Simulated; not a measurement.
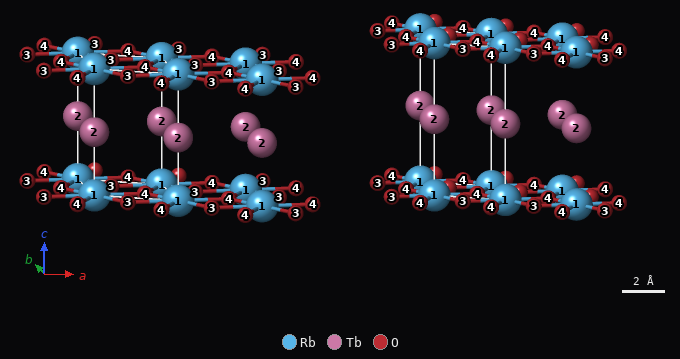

Two geometries of a crystal of RbTbO2 (a generated structure, set up in P6/mmm) (coarse preliminary run), drawn at one scale. One is the start of a relaxation, the other its converged end. The picture is a ball-and-stick view of the cell of the calculation, repeated 2 × 1 × 1 with one cell outlined, seen slightly off an axis.

These are results of DFT PBE, scalar-relativistic, plane waves, PAW; 4f electrons in the core of a trivalent norm-conserving potential, not measurements. Settings: plane-wave cutoff 690 eV; k-point mesh 6 × 6 × 2; occupations gaussian; smearing width 0.1 eV; no spin polarisation; cell and atoms relaxed; force threshold 0.04 eV/Å; at most 70 steps.

Which of the two is the end point?

Answer. The left one is the relaxed one. The atoms keep their places relative to the cell (all moves are under 0.005 Å). The volume changes by +15.7 %, with a = b 3.653 → 4.313 Å (+18.1 %), c 7.517 → 6.240 Å (−17.0 %). Among the contacts that change: Rb1–Tb2 3.758 → 3.120 Å, Rb1–O3 2.109 → 2.490 Å. The space group stays P6/mmm (No. 191). Over 5 accepted moves (6 points after the start) the energy falls by 746 meV per atom. All forces vanish by symmetry, so only the cell relaxes. The pressure goes from 22.10 to 0.05 GPa. The SCF was repeated once at an unchanged geometry on a basis and grid sized afresh for the cell, which shifted the energy by 7.0 meV per atom at most. The run took 52 s on 1 thread of Intel(R) Xeon(R) Processor @ 2.50GHz (Skylake/Cascade Lake), with other jobs on the host, peak memory 0.43 GiB.

Limits of the set-up: the k-point mesh is coarse for a cell with partly filled bands; layers or molecules are held without a dispersion correction, so their spacing is unreliable.
